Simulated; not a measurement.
**Single-point calculation of C2HBrClF3 (charge +1)**

The run: single-point calculation of C2HBrClF3 (1-bromo-2-chloro-1,1,2-trifluoroethane), charge +1, multiplicity 2. Method and program: HF/3-21G, UHF.

The geometry is that of the parent species in another charge or spin state. The geometry comes from this level: PBE0-D4/def2-TZVP.

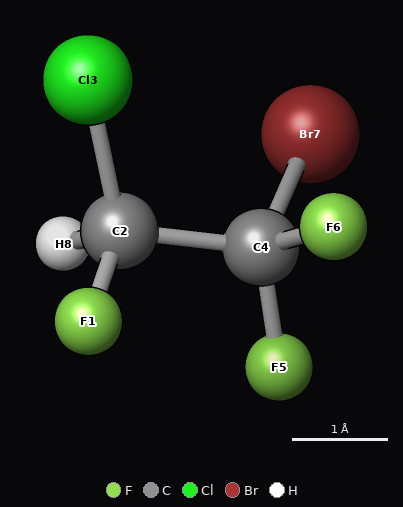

Fig. 1: The structure as given in the input (ball-and-stick view, seen at a tilt; atoms are numbered from 1 in the order of the input). Bond lengths as drawn: Br–C 1.94 Å, C–C 1.54 Å, C–Cl 1.75 Å, C–F 1.33 to 1.35 Å and C–H 1.09 Å.

Input file:
```yaml
crystal:
  periodic: [false, false, false]
  atoms:
    - symbol: F
      position_ang: [-1.692160, 0.575860, 0.294420]
    - symbol: C
      position_ang: [-0.343460, 0.663460, 0.266470]
    - symbol: Cl
      position_ang: [0.271090, 0.913030, 1.889830]
    - symbol: C
      position_ang: [0.193990, -0.637660, -0.349380]
    - symbol: F
      position_ang: [-0.398000, -0.809060, -1.534240]
    - symbol: F
      position_ang: [-0.094210, -1.686920, 0.410710]
    - symbol: Br
      position_ang: [2.109260, -0.528030, -0.623470]
    - symbol: H
      position_ang: [-0.046530, 1.509320, -0.354330]
basis:
  gaussian:
    orbitals: 3-21G-spherical.json
total_charge: 1
magnetization:
  spin_polarized: true
  initial_magnetization: 1
hamiltonian:
  xc: hf
accuracy: high
output:
  orbitals: {seedname: orbitals}
```

Hardware: 1 thread of Intel Xeon (Granite Rapids), 16 GiB of memory available, shared host.

Run as:
```bash
dft run input.yaml --threads 1 --pin off --max-ram 3480MiB --events-out events.jsonl --progress --plain --runs-dir runs
```

What the program printed:
```
Functional definition: HF
  name "HF"
  exchange = exact_x
  correlation = 0
1727 factors; integrals over basis functions are off by at most 6.8e-8 eV
mean field evaluation 1: about -92226.6875 eV, gradient 3.7e1 eV
mean field evaluation 2: about -92226.6985 eV, gradient 3.7e1 eV
mean field evaluation 4: about -92232.6308 eV, gradient 2.7e0 eV
mean field evaluation 8: about -92232.8729 eV, gradient 3.6e-1 eV
mean field evaluation 16: about -92232.8954 eV, gradient 3.7e-3 eV
mean field evaluation 32: about -92232.8501 eV, gradient 9.7e-2 eV
mean field evaluation 64: about -92231.6386 eV, gradient 7.3e0 eV
mean field evaluation 96: about -92232.8257 eV, gradient 9.1e-2 eV
mean field evaluation 128: about -92232.8868 eV, gradient 5.8e-2 eV
mean field -92232.89544956 eV, -3389.4963900695 hartree, gradient 2.9e-8 eV, S^2 0.754767; 2 other end points of the search recorded, 0 dependent functions left out
reference -92232.89544956 eV, -3389.4963900695 hartree; 46, 45 occupied and 36, 37 virtual orbitals, 1727 factors
Total energy: -92232.89544956 eV, -3389.4963900695 hartree
```

Summary:

- outcome: converged
- total energy: −3389.496390 hartree
- basis functions: 82
- ⟨S²⟩: 0.755
- SCF solution under orbital rotations: stable
- HOMO (either spin): −17.94 eV
- LUMO (either spin): −9.86 eV
- wall time: 9 s
- peak memory: 0.41 GiB
